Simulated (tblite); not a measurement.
**Run report: C5H12OSi2, geometry relaxation (part 1 of 2)**

C5H12OSi2, computed with GFN2-xTB geometry optimisation, gas phase (tblite 0.8.0).

It belongs to a series of runs on one base structure; here: constitutional isomer.

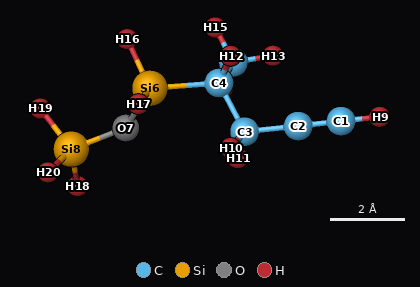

*The starting structure (ball-and-stick view, seen at a tilt; atoms are numbered from 1 in the order of the input).*

Input:
```
{"job": {"kind": "relax", "xc": "GFN2-xTB", "basis": "xTB"}, "charge": 0, "multiplicity": 1}
C     -4.033900     0.631300    -0.837800
C     -2.852100     0.561500    -0.932800
C     -1.371900     0.460800    -1.032100
C     -0.694100     0.458700     0.337600
C     -1.010400    -0.844500     1.123600
Si     1.187000     0.749400     0.191900
O      1.940000    -0.432400    -0.691600
Si     3.471200    -0.847900    -1.167700
H     -5.098300     0.698500    -0.759400
H     -1.038200     1.321000    -1.622000
H     -1.115400    -0.436100    -1.607100
H     -1.078900     1.289500     0.941300
H     -2.090600    -0.950100     1.295600
H     -0.659400    -1.729700     0.568500
H     -0.528500    -0.838600     2.101800
H      1.783800     0.797100     1.564500
H      1.419800     2.061900    -0.461500
H      3.398200    -2.095300    -1.986600
H      4.317300    -1.087900     0.023300
H      4.049500     0.243500    -1.981500
```

The first line tells a small driver script what to run in tblite; the rest is the geometry in Å.

Run on 1 CPU thread, shared host.

Launched with:
```bash
OMP_NUM_THREADS=1 python <driver script> task.json out
```

What the program printed:
```
step      E/eV     max force
  0    -663.42227    2.134
  1    -663.38371    4.981
  2    -663.50217    0.460
  3    -663.51908    0.367
  4    -663.53654    0.569
  5    -663.54436    0.314
  6    -663.55145    0.261
  7    -663.55770    0.254
  8    -663.56461    0.316
  9    -663.56956    0.215
 10    -663.57270    0.139
 11    -663.57508    0.136
 12    -663.57758    0.187
 13    -663.57969    0.141
 14    -663.58112    0.104
 15    -663.58234    0.076
 16    -663.58385    0.116
 17    -663.58555    0.114
 18    -663.58699    0.090
 19    -663.58811    0.077
 20    -663.58936    0.119
 21    -663.59121    0.161
 22    -663.59351    0.134
 23    -663.59557    0.099
 24    -663.59716    0.095
 25    -663.59871    0.123
 26    -663.60054    0.137
 27    -663.60248    0.112
 28    -663.60416    0.091
 29    -663.60563    0.101
 30    -663.60719    0.128
 31    -663.60893    0.117
 32    -663.61046    0.101
 33    -663.61141    0.072
 34    -663.61198    0.052
 35    -663.61250    0.056
 36    -663.61312    0.069
 37    -663.61384    0.071
 38    -663.61463    0.083
 39    -663.61553    0.083
 40    -663.61668    0.108
 41    -663.61816    0.114
 42    -663.61986    0.103
 43    -663.62136    0.091
 44    -663.62240    0.060
 45    -663.62318    0.073
 46    -663.62407    0.095
 47    -663.62529    0.102
 48    -663.62672    0.101
 49    -663.62798    0.097
 50    -663.62885    0.074
 51    -663.62942    0.075
 52    -663.62969    0.109
 53    -663.63024    0.063
 54    -663.63062    0.037
 55    -663.63093    0.036
 56    -663.63132    0.058
 57    -663.63177    0.054
 58    -663.63229    0.054
 59    -663.63283    0.055
 60    -663.63340    0.053
 61    -663.63399    0.057
 62    -663.63450    0.058
 63    -663.63462    0.107
 64    -663.63531    0.061
 65    -663.63578    0.046
 66    -663.63654    0.056
 67    -663.63706    0.043
 68    -663.63754    0.044
 69    -663.63794    0.055
 70    -663.63842    0.061
 71    -663.63914    0.062
 72    -663.64012    0.083
 73    -663.63982    0.202
 74    -663.64187    0.075
 75    -663.64267    0.064
 76    -663.64456    0.081
 77    -663.64506    0.083
 78    -663.64652    0.095
 79    -663.64742    0.098
 80    -663.64891    0.083
 81    -663.64980    0.099
 82    -663.65011    0.109
 83    -663.65080    0.052
 84    -663.65119    0.050
 85    -663.65215    0.048
 86    -663.65285    0.083
 87    -663.65356    0.076
 88    -663.65412    0.073
 89    -663.65533    0.056
 90    -663.65609    0.048
 91    -663.65673    0.056
 92    -663.65704    0.057
 93    -663.65727    0.043
 94    -663.65746    0.037
 95    -663.65772    0.041
 96    -663.65793    0.030
 97    -663.65823    0.050
 98    -663.65858    0.042
 99    -663.65892    0.050
100    -663.65912    0.038
101    -663.65927    0.029
102    -663.65941    0.030
103    -663.65957    0.030
104    -663.65974    0.024
105    -663.65987    0.026
106    -663.65992    0.035
107    -663.65996    0.040
108    -663.66000    0.020
109    -663.66008    0.019
110    -663.66012    0.027
111    -663.66018    0.024
112    -663.66022    0.018
113    -663.66028    0.020
114    -663.66034    0.022
115    -663.66040    0.023
116    -663.66044    0.022
117    -663.66049    0.018
118    -663.66054    0.022
119    -663.66061    0.023
120    -663.66070    0.020
121    -663.66076    0.016
122    -663.66080    0.019
123    -663.66085    0.019
124    -663.66092    0.026
125    -663.66101    0.026
126    -663.66110    0.016
127    -663.66115    0.014
128    -663.66118    0.015
129    -663.66121    0.019
130    -663.66123    0.017
131    -663.66126    0.010
```

Trajectory as extended XYZ (Å, eV, eV/Å), 11 of the 132 frames kept, from step=0 to step=131:
```
20
Properties=species:S:1:pos:R:3:forces:R:3 step=0 energy=-663.42227
C    -4.0339    0.6313   -0.8378   -1.6760   0.1000   0.1470
C    -2.8521    0.5615   -0.9328    2.1130  -0.2780  -0.1030
C    -1.3719    0.4608   -1.0321   -1.1630   0.2120  -0.1250
C    -0.6941    0.4587    0.3376    0.1320  -0.7740   0.4280
C    -1.0104   -0.8445    1.1236   -0.0930   0.0910  -0.3750
Si    1.1870    0.7494    0.1919    0.5430  -0.0900   0.0540
O     1.9400   -0.4324   -0.6916    0.3870   0.4060   0.2180
Si    3.4712   -0.8479   -1.1677   -0.1250  -0.1550  -0.0630
H    -5.0983    0.6985   -0.7594    0.7200  -0.0300  -0.0530
H    -1.0382    1.3210   -1.6220    0.0230   0.0350   0.0740
H    -1.1154   -0.4361   -1.6071   -0.0460   0.0030   0.1990
H    -1.0789    1.2895    0.9413   -0.0590  -0.0130  -0.1710
H    -2.0906   -0.9501    1.2956    0.2660   0.0660  -0.1840
H    -0.6594   -1.7297    0.5685   -0.1320   0.3890   0.2040
H    -0.5285   -0.8386    2.1018    0.0410   0.0580  -0.1400
H     1.7838    0.7971    1.5645   -0.1720  -0.1100  -0.5100
H     1.4198    2.0619   -0.4615   -0.0060  -0.3340   0.0460
H     3.3982   -2.0953   -1.9866   -0.2540   0.4870   0.3560
H     4.3173   -1.0879    0.0233   -0.2860   0.1000  -0.2070
H     4.0495    0.2435   -1.9815   -0.2160  -0.1640   0.2040
20
Properties=species:S:1:pos:R:3:forces:R:3 step=13 energy=-663.57969
C    -4.0057    0.6223   -0.8212   -0.0530  -0.0050   0.0140
C    -2.8163    0.5300   -0.9067    0.1310  -0.0270  -0.0440
C    -1.3751    0.4481   -1.0313    0.0670   0.0280   0.0040
C    -0.6669    0.4320    0.3320    0.0290   0.0040   0.0030
C    -1.0057   -0.8440    1.0985    0.0120   0.0190  -0.0210
Si    1.2136    0.7581    0.1983   -0.1250  -0.0080  -0.0130
O     1.9831   -0.3863   -0.6630   -0.0410   0.0480   0.0380
Si    3.4705   -0.8318   -1.1565   -0.0440   0.0260   0.0230
H    -5.0489    0.6968   -0.7552   -0.0400  -0.0020   0.0340
H    -1.0370    1.3175   -1.6028    0.0050   0.0080  -0.0540
H    -1.1155   -0.4518   -1.5959    0.0160  -0.0040   0.0160
H    -1.0657    1.2761    0.9100    0.0140  -0.0230  -0.0130
H    -2.0822   -0.9301    1.2387   -0.0270  -0.0090  -0.0190
H    -0.6595   -1.7244    0.5615    0.0320   0.0010  -0.0280
H    -0.5325   -0.8316    2.0764    0.0140  -0.0260   0.0600
H     1.7916    0.7534    1.5428    0.0180   0.0400  -0.0060
H     1.4253    2.0298   -0.5013    0.0230  -0.0080   0.0410
H     3.2211   -2.0421   -1.9280   -0.0360  -0.0220  -0.0100
H     4.2834   -1.0708    0.0374   -0.0030   0.0120  -0.0610
H     4.0171    0.2595   -1.9657    0.0070  -0.0520   0.0360
20
Properties=species:S:1:pos:R:3:forces:R:3 step=26 energy=-663.60054
C    -3.9547    0.5955   -0.7987    0.0670  -0.0130  -0.0010
C    -2.7686    0.5066   -0.9446   -0.1230   0.0250   0.0540
C    -1.3246    0.4416   -1.0499   -0.0900  -0.0040  -0.0670
C    -0.6657    0.4513    0.3374   -0.0720  -0.0160  -0.0430
C    -0.9966   -0.8460    1.0694    0.0270  -0.0470   0.0570
Si    1.2015    0.8114    0.2341    0.0530   0.0570   0.0650
O     1.9403   -0.3501   -0.6265    0.0030   0.0340   0.0190
Si    3.3962   -0.8476   -1.1551   -0.0310  -0.0130  -0.0020
H    -4.9972    0.6658   -0.6850    0.0800  -0.0190  -0.0300
H    -0.9882    1.3008   -1.6372    0.0310  -0.0030  -0.0220
H    -1.0453   -0.4727   -1.5813    0.0350   0.0340  -0.0190
H    -1.1165    1.2748    0.9028    0.0360   0.0190   0.0160
H    -2.0763   -0.9703    1.1681    0.0520   0.0310  -0.0190
H    -0.6055   -1.7032    0.5244    0.0310   0.0030   0.0000
H    -0.5565   -0.8449    2.0642   -0.0150  -0.0160   0.0270
H     1.8074    0.8339    1.5672   -0.0330  -0.0120   0.0030
H     1.4456    2.0823   -0.4544   -0.0330  -0.0040  -0.0050
H     3.0525   -2.0478   -1.9092    0.0250   0.0100   0.0030
H     4.2553   -1.0876    0.0012   -0.0130  -0.0680   0.0350
H     3.9917    0.2167   -1.9591   -0.0310   0.0030  -0.0700
20
Properties=species:S:1:pos:R:3:forces:R:3 step=39 energy=-663.61553
C    -3.9066    0.5586   -0.7883   -0.0640   0.0010  -0.0130
C    -2.7268    0.4925   -0.9739    0.0330   0.0240   0.0330
C    -1.2847    0.4493   -1.0709    0.0160  -0.0140   0.0350
C    -0.6594    0.4692    0.3362    0.0030   0.0110   0.0110
C    -0.9614   -0.8490    1.0502    0.0290   0.0280  -0.0390
Si    1.1995    0.8882    0.2890   -0.0740  -0.0330  -0.0180
O     1.9386   -0.2750   -0.5664    0.0270   0.0240   0.0060
Si    3.3273   -0.8743   -1.1590    0.0060   0.0010   0.0000
H    -4.9444    0.6118   -0.6584   -0.0730  -0.0100  -0.0210
H    -0.9474    1.3077   -1.6612    0.0110  -0.0280   0.0400
H    -0.9851   -0.4651   -1.5887    0.0510   0.0160  -0.0340
H    -1.1489    1.2726    0.8989   -0.0130  -0.0020   0.0000
H    -2.0383   -1.0189    1.0863    0.0510  -0.0060   0.0220
H    -0.5003   -1.6799    0.5190    0.0080  -0.0020   0.0000
H    -0.5724   -0.8408    2.0668   -0.0350   0.0280  -0.0130
H     1.7694    0.9033    1.6369    0.0050   0.0060  -0.0180
H     1.4130    2.1618   -0.4053    0.0180  -0.0210   0.0220
H     2.9087   -2.0613   -1.8969   -0.0300  -0.0030   0.0040
H     4.1946   -1.1873   -0.0244    0.0120   0.0010  -0.0270
H     3.9193    0.1473   -2.0218    0.0170  -0.0220   0.0100
20
Properties=species:S:1:pos:R:3:forces:R:3 step=52 energy=-663.62969
C    -3.8999    0.5009   -0.8420    0.0150  -0.0140  -0.0190
C    -2.7123    0.4692   -0.9923   -0.0400   0.0140   0.0330
C    -1.2660    0.4776   -1.0629   -0.0070  -0.0030  -0.0160
C    -0.6595    0.4930    0.3494    0.0110   0.0100   0.0180
C    -0.8961   -0.8449    1.0437    0.0020  -0.0370   0.0270
Si    1.1860    0.9639    0.3428    0.1040   0.0300   0.0100
O     1.9999   -0.1579   -0.4982   -0.0340   0.0260   0.0240
Si    3.2588   -0.9212   -1.1761   -0.0010  -0.0160  -0.0130
H    -4.9443    0.5188   -0.7397    0.0210  -0.0130  -0.0250
H    -0.9486    1.3652   -1.6176   -0.0130   0.0220  -0.0170
H    -0.9191   -0.4028   -1.6093    0.0200  -0.0220   0.0070
H    -1.1948    1.2614    0.9162   -0.0060   0.0460   0.0390
H    -1.9494   -1.1166    1.0083   -0.0480   0.0050  -0.0030
H    -0.3223   -1.6303    0.5588    0.0210  -0.0550  -0.0460
H    -0.5883   -0.7985    2.0861   -0.0010   0.0170   0.0110
H     1.7210    0.9686    1.7066   -0.0070   0.0040  -0.0380
H     1.4002    2.2459   -0.3334   -0.0110  -0.0090   0.0080
H     2.6520   -2.0624   -1.8559   -0.0050  -0.0130  -0.0100
H     4.1761   -1.3275   -0.1130   -0.0160   0.0080   0.0090
H     3.9014    0.0080   -2.1036   -0.0070   0.0020   0.0000
```

Run time: the GFN2-xTB geometry optimisation behind this (20 atoms in its input) needed 2 s of wall time on one thread of Arm Neoverse N1, with a peak memory of 0.18 GiB. The machine was shared with other jobs, which can slow a run.
